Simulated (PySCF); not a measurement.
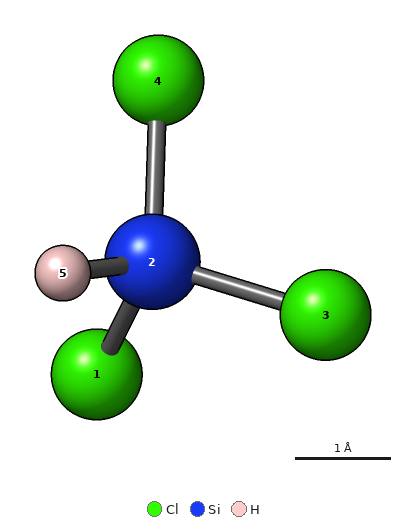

The input geometry (ball-and-stick view, seen at a tilt; atoms are numbered from 1 in the order of the input).

**SiHCl3: geometry relaxation**

- system: SiHCl3 (trichlorosilane), SMILES Cl[SiH](Cl)Cl
- method: PBE0-D3(BJ)/def2-SVP geometry optimisation, gas phase (PySCF 2.14.0)

## The input
```
{"job": {"xc": "PBE0", "basis": "def2-SVP", "d3": "d3bj", "grid": 1, "kind": "geom"}, "charge": 0, "multiplicity": 1}
Cl    -0.933561     1.654402    -0.551463
Si     0.007751     0.002686     0.102197
Cl    -0.990881    -1.634191    -0.501698
Cl     1.877356    -0.038579    -0.635152
H      0.056580     0.021387     1.551746
```

The first line tells a small driver script what to run in PySCF; the rest is the geometry in Å.

Launched with:
```bash
OMP_NUM_THREADS=1 python <driver script> task.json out
```

## Log
```
step   0  E = -1669.74718332  max force = 0.014176
step   1  E = -1669.74875422  max force = 0.006025
step   2  E = -1669.74890940  max force = 0.000483
step   3  E = -1669.74891133  max force = 0.000384
optimisation converged
```

## Trajectory as extended XYZ (Å, eV, eV/Å), 4 frames, from step=0 to step=3
```
5
Properties=species:S:1:pos:R:3:forces:R:3 step=0 energy=-45436.13516
Cl   -0.9336    1.6544   -0.5515   -0.3779   0.6574  -0.2979
Si    0.0077    0.0027    0.1022    0.0146   0.0040   0.3144
Cl   -0.9909   -1.6342   -0.5017   -0.4047  -0.6610  -0.2701
Cl    1.8774   -0.0386   -0.6351    0.7290  -0.0118  -0.2883
H     0.0566    0.0214    1.5517    0.0390   0.0113   0.5418
5
Properties=species:S:1:pos:R:3:forces:R:3 step=1 energy=-45436.17791
Cl   -0.9531    1.6775   -0.5908    0.1101  -0.1913   0.0872
Si    0.0056    0.0037    0.1200   -0.0102   0.0005  -0.3098
Cl   -1.0058   -1.6684   -0.5190    0.1163   0.1817   0.0863
Cl    1.9156   -0.0363   -0.6352   -0.2038   0.0040   0.1031
H     0.0548    0.0319    1.5927   -0.0123   0.0051   0.0332
5
Properties=species:S:1:pos:R:3:forces:R:3 step=2 energy=-45436.18213
Cl   -0.9468    1.6668   -0.6051    0.0158  -0.0248  -0.0053
Si    0.0048    0.0041    0.1118   -0.0054   0.0028   0.0081
Cl   -0.9941   -1.6678   -0.5152    0.0167   0.0169   0.0050
Cl    1.9158   -0.0365   -0.6128   -0.0199   0.0011   0.0091
H     0.0372    0.0410    1.5878   -0.0072   0.0040  -0.0169
5
Properties=species:S:1:pos:R:3:forces:R:3 step=3 energy=-45436.18218
Cl   -0.9420    1.6564   -0.6330   -0.0039   0.0048  -0.0142
Si    0.0033    0.0051    0.1127   -0.0027   0.0055   0.0197
Cl   -0.9823   -1.6739   -0.5101   -0.0052  -0.0162  -0.0028
Cl    1.9203   -0.0366   -0.5910    0.0170   0.0000   0.0004
H     0.0176    0.0566    1.5879   -0.0052   0.0060  -0.0031
```

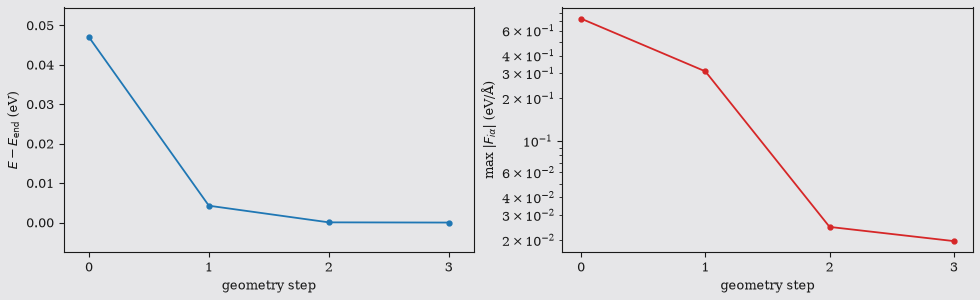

Progress of the relaxation, step by step (steps are counted from 0).

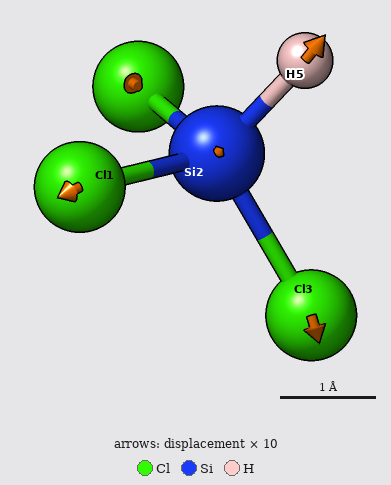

The starting structure with the displacements as orange arrows, magnified 10 times (ball-and-stick view, seen at a tilt). The two geometries are laid on each other by the best rigid fit. The atom that moves furthest after the best rigid fit is H5 (0.036 Å). Largest moves by element: H 0.036 Å, Cl 0.032 Å, Si 0.010 Å. Distances before and after: Cl1–Si2 2.010 → 2.044 Å, Si2–H5 1.450 → 1.476 Å. Over 3 geometry steps the energy falls by 0.047 eV. Largest force component: 0.73 eV/Å at the start, 0.02 eV/Å at the end. (Atoms are counted from 1 in the order of the input.)

## Results in brief

```json
{"quantity": "outcome", "value": "converged"}
{"quantity": "total energy", "value": "−1669.748911 hartree"}
{"quantity": "dipole moment", "value": "0.98 D"}
{"quantity": "point group", "value": "C3v"}
{"quantity": "hardware", "value": "1 CPU thread, shared host"}
{"quantity": "wall time", "value": "8.4 s"}
{"quantity": "peak memory", "value": "0.34 GiB"}
```

Hardware: one thread of Arm Neoverse V2. The machine was shared with other jobs.
